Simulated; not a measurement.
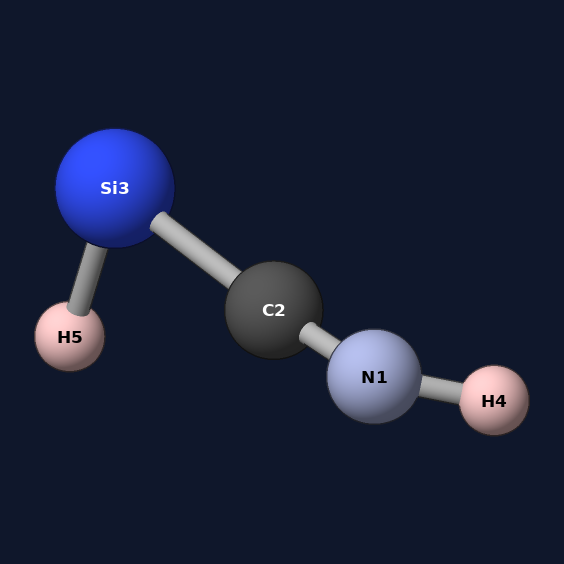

The questions are on Mulliken charges. State: neutral, doublet. The geometry was computed by an optimisation with PBE-D4/def2-SVP. No frequency run is at hand to confirm it as a minimum. Level of theory: UKS PBE-D4/def2-SVP.

**Which atom carries the highest charge (most positive or least negative)?**

H4 (0.17 e).

**And the lowest?**

C2 (−0.11 e).

List the Mulliken charges.

| atom | value (e) |
| --- | --- |
| N1 | −0.03 |
| C2 | −0.11 |
| Si3 | 0.03 |
| H4 | 0.17 |
| H5 | −0.06 |

Mulliken values depend strongly on the basis set and can even reverse the polarity of a bond.

The run behind this (5 atoms in its input) took 14 s on 2 threads of AMD EPYC 7B13. The host was shared, so the time is rough. The program was a development build.
